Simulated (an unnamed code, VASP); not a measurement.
# InSe in two plane-wave programs, part 2 of 2

Aim: how closely do two programs agree when they are given the same cell, functional and k mesh?

VASP 6.6.1 and the unnamed code.

So far: Starting point; VASP: band structure, PBE; the unnamed code: band structure, PBE.

## Step 4: Side by side

Known differences besides the PAW data sets themselves: the data sets hold 58 valence electrons in the unnamed code (default PAW (the set named soft_2) files) and 38 in VASP; the cutoff is 420 eV in the unnamed code and 300 eV in VASP; VASP leaves aspherical gradient terms in its spheres out (LASPH is not set), the unnamed code keeps them. Total energies have different zeros and are not compared.

Both answers:

```tsv
quantity	unnamed code	VASP	difference
gap over the path points (eV)	1.609	1.590	+0.020
```

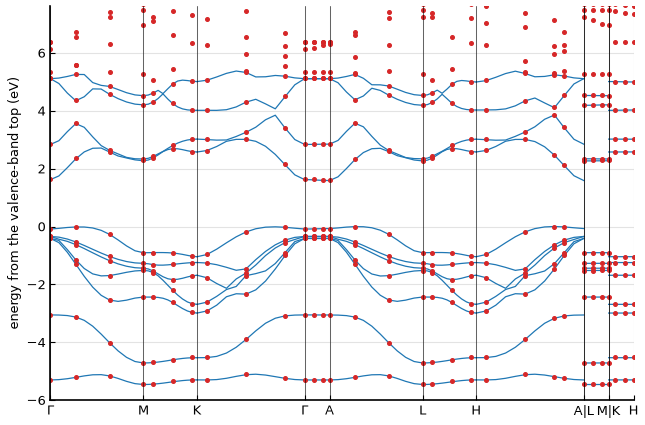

Bands from VASP (lines) and levels from the unnamed code (dots). Dots without a line are higher empty bands that the VASP plot leaves out.

Levels at points of the path, from each program's valence-band top (eV; 4 filled, then empty):

```tsv
k (reciprocal lattice)	unnamed code	VASP
0.000 0.000 0.000	-0.41 -0.34 -0.34 -0.09 1.64 2.85 5.12	-0.41 -0.34 -0.34 -0.09 1.62 2.84 5.11
0.136 0.000 0.000	-1.15 -0.62 -0.53 -0.02 2.36 3.57 4.36	-1.15 -0.62 -0.53 -0.02 2.34 3.56 4.35
0.318 0.000 0.000	-1.70 -1.18 -1.03 -0.27 2.58 2.65 4.58	-1.70 -1.18 -1.04 -0.27 2.57 2.63 4.57
0.500 0.000 0.000	-1.52 -1.44 -1.27 -0.90 2.29 2.34 4.21	-1.52 -1.44 -1.27 -0.91 2.27 2.33 4.20
0.470 0.061 0.000	-1.59 -1.54 -1.32 -0.90 2.38 2.43 4.31	-1.59 -1.54 -1.32 -0.90 2.37 2.42 4.30
0.409 0.182 0.000	-2.20 -1.83 -1.31 -0.91 2.69 2.81 4.25	-2.21 -1.83 -1.31 -0.92 2.69 2.80 4.25
0.348 0.303 0.000	-2.67 -1.70 -1.25 -1.02 2.59 3.03 4.02	-2.67 -1.70 -1.25 -1.03 2.59 3.01 4.02
0.303 0.303 0.000	-2.61 -1.77 -1.26 -0.96 2.63 3.02 4.02	-2.61 -1.77 -1.26 -0.97 2.63 3.00 4.02
0.182 0.182 0.000	-1.69 -1.61 -1.46 -0.19 3.03 3.26 4.30	-1.70 -1.61 -1.47 -0.19 3.01 3.26 4.30
0.061 0.061 0.000	-0.90 -0.56 -0.47 -0.03 2.15 3.42 4.50	-0.90 -0.56 -0.47 -0.03 2.13 3.40 4.49
```

At this near-relaxed geometry the largest component of a force difference is 10 meV/Å. Among the levels compared (up to four filled and three empty ones at each point), filled levels agree within 4 meV and empty ones within 20 meV.

## Step 5: unnamed code: single point, PBE

A single point gives forces, pressure and levels at one fixed geometry, so differences don't come from the geometry; what else differs is listed under the comparison. The cell compared in this pair holds 281.32 Å³, against 182.86 Å³ for the pair before.

File input.yaml:

```yaml
crystal:
  lattice:
    - [4.030106, 0.0, 0.0]
    - [-2.015053, 3.4901741759, 0.0]
    - [0.0, 0.0, 20.0]
  atoms:
    - { symbol: In, position: [0.3333333333, 0.6666666667, 0.5705341042] }
    - { symbol: In, position: [0.3333333333, 0.6666666667, 0.4294658958] }
    - { symbol: Se, position: [0.6666666667, 0.3333333333, 0.6359127243] }
    - { symbol: Se, position: [0.6666666667, 0.3333333333, 0.3640872757] }
hamiltonian:
  xc: pbe
  pseudopotentials: { kind: paw }
kpoints:
  mp_grid: { grid: [9, 9, 1] }
scf:
  occupations: { method: gaussian, width: 0.01 }
  n_extra_bands: 5
output:
  forces: true
  eigenvalues: true
```

Run with:

```console
dft run input.yaml --threads 2 --pin off --max-ram 4608MiB --backend cpu --events-out ev --progress --plain --runs-dir out
```

Numbers of over 12 decimals in the logs are rounded to 6 here.

The log of the run:

```text
[...]
Crystal: 4 atoms, lattice volume = 281.315 Å³
Basis set: ecut = 420 eV, 5515 PW (Γ), exchange–correlation on 54×54×270 points (8 copies of the dense FFT grid, shifted against one another)
Bands: 34, of which v1, the nominal top of the filled ones, is band 29 counted from 1 (28 counted from 0)
Symmetry: 12 space group operations
[...]
k-points: 12 of 81 (time reversal used)
[...]
--- Band table (eV; the first three rows and the last of 12) ---
  k-point 0: bands = [... 25 lower, -1.2236, -1.1550, -1.1550, -0.8895, 0.8129, 2.0451, 4.3066, 4.3066, ... 1 higher]
  k-point 1: bands = [... 25 lower, -1.7682, -1.3697, -1.2849, -0.8297, 1.3642, 2.6359, 3.6816, 4.4131, ... 1 higher]
  k-point 2: bands = [... 25 lower, -2.4351, -1.7014, -1.5830, -0.8528, 1.8920, 2.3414, 3.9429, 4.1654, ... 1 higher]
  k-point 11: bands = [... 25 lower, -3.4983, -2.4982, -2.0593, -1.8507, 1.7640, 2.2185, 3.2134, 4.1943, ... 1 higher]
[key lines of the parts left out:]
SCF converged after 6 iterations
Free energy (F): -22135.929921 eV
Fermi energy:    -0.004586 eV
```

It took 7.3 s on 2 threads of Arm Neoverse N1, shared host; peak memory 0.47 GiB.

## Step 6: VASP: single point, PBE

The same cell, functional, mesh and smearing now go to VASP, with its own data sets and cutoff.

File INCAR:

```
SYSTEM = InSe
PREC = Accurate
ENCUT = 300
EDIFF = 1E-08
NELM = 100
ISMEAR = 0
SIGMA = 0.01
LREAL = .FALSE.
ALGO = Normal
GGA = PE
NBANDS = 25
LORBIT = 11
LWAVE = .TRUE.
LCHARG = .FALSE.
KPAR = 8
```

File POSCAR:

```
InSe
1.0
    4.0301060000      0.0000000000      0.0000000000
   -2.0150530000      3.4901741759      0.0000000000
    0.0000000000      0.0000000000     20.0000000000
In Se
2 2
Direct
    0.3333333333      0.6666666667      0.5705341042
    0.3333333333      0.6666666667      0.4294658958
    0.6666666667      0.3333333333      0.6359127243
    0.6666666667      0.3333333333      0.3640872757
```

File KPOINTS:

```
Automatic mesh
0
Gamma
9 9 1
0 0 0
```

PAW data sets: In_d_GW and Se_GW (PBE family, release 64).

Run with:

```console
mpirun -np 8 vasp_std
```

The log of the run:

```text
[banner, memory and clock lines left out]
running    8 mpi-ranks, on    1 nodes
[...]
[... a notice as in an earlier step ...]

 LDA part: xc-table for (Slater+PW92), standard interpolation
 POSCAR, INCAR and KPOINTS ok, starting setup
[...]
entering main loop
       N       E                     dE             d eps       ncg     rms          rms(c)
DAV:   1     0.448910897712E+03    0.44891E+03   -0.10604E+04   668   0.140E+03
DAV:   2     0.853505407986E+02   -0.36356E+03   -0.35111E+03   708   0.472E+02
DAV:   3    -0.207536556893E+01   -0.87426E+02   -0.84813E+02   998   0.409E+02
DAV:   4    -0.142105350665E+02   -0.12135E+02   -0.12092E+02  1128   0.125E+02
[...]
DAV:  20    -0.141203517905E+02   -0.45782E-06   -0.18626E-08   624   0.144E-03    0.126E-04
DAV:  21    -0.141203520394E+02   -0.24888E-06   -0.81364E-09   606   0.166E-03    0.706E-05
DAV:  22    -0.141203520374E+02    0.20359E-08   -0.26660E-09   576   0.133E-03
   1 F= -.14120352E+02 E0= -.14120352E+02  d E =-.125039E-14
 writing wavefunctions
```

From OUTCAR (step 6):

```text
  Total        0.5939991      0.5939991     -0.2140507      0.0000000     -0.0000000      0.0000000
  in kB        3.3830065      3.3830065     -1.2190843      0.0000000     -0.0000000      0.0000000
  external PRESSURE =       1.8489762 kB  Pullay stress =       0.0000000 kB

 POSITION                                       TOTAL-FORCE (eV/Angst)
 -----------------------------------------------------------------------------------
     -0.00000      2.32678     11.41068         0.000000     -0.000000      0.009417
     -0.00000      2.32678      8.58932        -0.000000     -0.000000     -0.009417
      2.01505      1.16339     12.71825        -0.000000      0.000000     -0.015118
      2.01505      1.16339      7.28175         0.000000      0.000000      0.015118
 -----------------------------------------------------------------------------------
    total drift:                                0.000000     -0.000000     -0.000000

  FREE ENERGIE OF THE ION-ELECTRON SYSTEM (eV)
  ---------------------------------------------------
  free  energy   TOTEN  =       -14.1203520374 eV

  energy  without entropy=      -14.1203520374  energy(sigma->0) =      -14.12035204

[... 1 part as in an earlier step ...]

[... 2 further parts left out ...]
[key lines of the parts left out:]
E-fermi :  -2.4911
```

## Step 7: Side by side

Both answers:

```tsv
quantity	unnamed code	VASP	difference
gap on the k mesh (eV)	1.635	1.615	+0.020
```

At this near-relaxed geometry the largest component of a force difference is 11 meV/Å.

## Step 8: Results

```
difference in gap over the path points (band structure, PBE) : 0.020 eV
difference in gap on the k mesh (single point, PBE)          : 0.020 eV
```

**Reading.** The difference in gap over the path points is 0.020 eV (band structure, PBE), within the 0.08 eV picked in this series as the mark of a large difference. How closely two codes agree says nothing of how well the functional describes the real material.

[Lines on the potential files, build, host, timing and source positions are cut from VASP's logs without a mark.]

[Logs are printed without paths, hosts, clocks, repeated set-up lines and the standing remarks that a program may print on its own settings, such as how far it seeks lower states.]

[Hosts, paths, dates, database ids (printed as entryN), source tags and the programs' standing remarks are cut or masked in the printed files.]
